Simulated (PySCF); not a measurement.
# One shape, several levels: [NH3]+ (SMILES [NH3+])

We compute a comparison of 6 runs (U-r2SCAN/SBKJC, UB2PLYP/SBKJC, UB3LYP/SBKJC, UPBE0/SBKJC, NEVPT2(3,3)/SBKJC, NEVPT2(7,7)/SBKJC) of [NH3]+. Input form: a Python script.

The results are computed with PySCF 2.14.0.

### 1 Starting point

The species is [NH3]+ (4 atoms), meant as a doublet with charge +1. As SMILES, `[NH3+]`. The N1–H3 distance was set to 1.542 Å, away from the relaxed value. At this shape a bond of the SMILES string is far longer than usual.

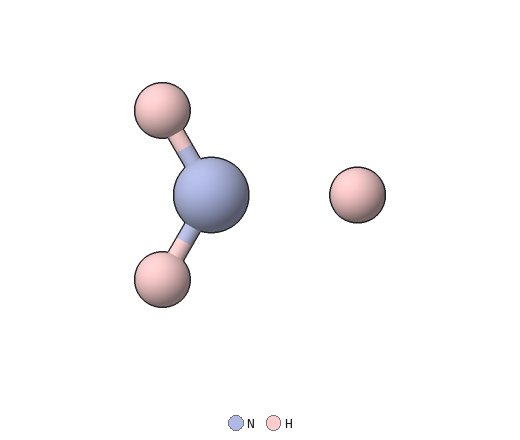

Viewed from a chosen angle; nitrogen light blue, hydrogen pink.

### 2 The energy at U-r2SCAN/SBKJC (core potential) (run 1)

File input.xyz:

```xyz
4
H3N
N      0.497963     0.118535     0.044412
H      1.008523    -0.119395     0.904042
H     -0.995460    -0.239520    -0.089810
H      0.982443     0.598435    -0.724418
```

File run.py:

```python
from pyscf import gto, dft

system = gto.M(
    atom='input.xyz',
    charge=1,
    spin=1,
    ecp={'N': 'sbkjc'},
    basis='sbkjc',
    max_memory=1860,
    verbose=4,
)

calc0 = dft.UKS(system, xc='r2scan')
calc0.conv_tol = 1e-10
calc0.grids.level = 5
calc0.kernel()
if not calc0.converged:
    calc0 = calc0.newton().run(calc0.mo_coeff, calc0.mo_occ)

etot = calc0.e_tot
print(f'total energy: {etot:.8f} hartree')
```

Launch:

```sh
OMP_NUM_THREADS=1 python run.py
```

The program printed:

```text
PySCF version 2.14.0

[... 101 lines left out ...]
converged SCF energy = -11.2339606962271  <S^2> = 0.76663435  2S+1 = 2.0165657
total energy: -11.23396070 hartree
```

Run time: 3.6 s. Hardware: 1 thread of Arm Neoverse V1, shared host; peak memory 0.18 GiB.

### 3 A single-point energy at UB2PLYP/SBKJC (core potential) (run 2)

File input.py:

```python
from pyscf import gto, dft, mp

mol = gto.M(
    atom='N 0.497963 0.118535 0.044412; H 1.008523 -0.119395 0.904042; H -0.995460 -0.239520 -0.089810; H 0.982443 0.598435 -0.724418',
    ecp={'N': 'sbkjc'},
    basis='sbkjc',
    max_memory=1860,
    verbose=3,
    charge=1,
    spin=1,
)

mf = dft.UKS(mol)
mf.xc = '0.53*HF + 0.47*B88, 0.73*LYP'
mf.grids.level = 5
mf.conv_tol = 1e-10
mf.kernel()
if not mf.converged:
    mf = mf.newton().run(mf.mo_coeff, mf.mo_occ)

pt = mp.MP2(mf).run()
e_final = mf.e_tot + 0.27 * pt.e_corr
print('PT2 part  %.8f' % (0.27 * pt.e_corr))
print('E = %.10f Eh' % e_final)
```

Launch:

```sh
OMP_NUM_THREADS=1 python input.py
```

The program printed:

```text
WARN: HOMO -0.0519006217604386 >= LUMO -0.0519006217604384

converged SCF energy = -11.1486703377694  <S^2> = 0.78205446  2S+1 = 2.0318016
E(UMP2) = -11.2568687767889  E_corr = -0.108198439019571
E(SCS-UMP2) = -11.2625573853868  E_corr = -0.113887047617398
PT2 part  -0.02921358
E = -11.1778839163 Eh
```

Run time: 2.5 s. Hardware: 1 thread of Arm Neoverse V1, shared host; peak memory 0.17 GiB.

Runs 3 to 5 aren't shown in full; the table further down has their settings and results.

### 4 The energy at NEVPT2(7,7)/SBKJC (core potential) (run 6)

File input.py:

```python
import numpy
from pyscf import gto, scf, mp, mcscf, mrpt

mol = gto.M(
    atom='''
N      0.941014     0.223999     0.083927
H      1.905832    -0.225624     1.708392
H     -1.881147    -0.452627    -0.169716
H      1.856548     1.130878    -1.368952
''',
    ecp={'N': 'sbkjc'},
    charge=1,
    unit='bohr',
    basis='sbkjc',
    max_memory=1860,
    verbose=3,
    spin=1,
)

mf = mol.ROHF()
mf.conv_tol = 1e-10
mf.kernel()
if not mf.converged:
    mf = mf.newton().run(mf.mo_coeff, mf.mo_occ)

pt = mp.MP2(scf.addons.convert_to_uhf(mf)).run()
noons, natorbs = mcscf.addons.make_natural_orbitals(pt)
print('natural occupations', numpy.round(noons[:40], 4))
cas = mcscf.CASSCF(mf, 7, 7)
cas.fix_spin_(ss=0.75)
cas.natorb = True
cas.kernel(natorbs)
e_pt2 = mrpt.NEVPT(cas).kernel()
energy = cas.e_tot + e_pt2
print(f'total energy: {energy:.8f} hartree')
```

Launch:

```sh
OMP_NUM_THREADS=1 python input.py
```

The program printed:

```text
converged SCF energy = -10.9906880586574
E(UMP2) = -11.0790362128634  E_corr = -0.0883481542060387
E(SCS-UMP2) = -11.0833910990193  E_corr = -0.0927030403619801
natural occupations [1.9895e+00 1.9798e+00 1.9648e+00 9.9420e-01 3.1300e-02 1.6000e-02
 1.1300e-02 6.3000e-03 2.6000e-03 2.2000e-03 1.2000e-03 3.0000e-04
 2.0000e-04 1.0000e-04]
CASSCF energy = -11.0778229440686
CASCI E = -11.0778229440686  E(CI) = -18.7130429780592  S^2 = 0.7500000
Sr    (-1)',   E = -0.01688120875060
Si    (+1)',   E = -0.00000000000000
Sijrs (0)  ,   E = 0.00000000000000
Sijr  (+1) ,   E = -0.00000000000000
Srsi  (-1) ,   E = -0.00000000000000
Srs   (-2) ,   E = -0.00489085157912
Sij   (+2) ,   E = 0.00000000000000
Sir   (0)' ,   E = -0.00000000000000
Nevpt2 Energy = -0.021772060329720
total energy: -11.09959500 hartree
```

Run time: 1.3 s. Hardware: 1 thread of Arm Neoverse V1, shared host; peak memory 0.12 GiB.

### 5 The series

| run | level | frozen core orbitals | integration grid | energy (Eh) | HOMO energy (eV) | LUMO energy (eV) | ⟨S²⟩ | wall time |
| --- | --- | --- | --- | --- | --- | --- | --- | --- |
| 1 | U-r2SCAN/SBKJC (core potential) | – | 5 | -11.233961 | -17.69 | -12.25 | 0.767 | 3.6 s |
| 2 | UB2PLYP/SBKJC (core potential) | 0 | 5 | -11.177884 | -20.81 | -9.47 | 0.782 | 2.5 s |
| 3 | UB3LYP/SBKJC (core potential) | – | 5 | -11.252170 | -18.56 | -12.14 | 0.763 | 2.6 s |
| 4 | UPBE0/SBKJC (core potential) | – | 5 | -11.235439 | -18.97 | -11.58 | 0.764 | 2.2 s |
| 5 | NEVPT2(3,3)/SBKJC (core potential) | – | – | -11.091092 | – | – | – | 0.87 s |
| 6 | NEVPT2(7,7)/SBKJC (core potential) | – | – | -11.099595 | – | – | – | 1.3 s |

### 6 Outcome

| quantity | value |
| --- | --- |
| run 6: total energy | -11.09960 Eh |

**Reading.** Totals of different functionals can't be ranked against each other. All runs together took 13 s, the longest 3.6 s.
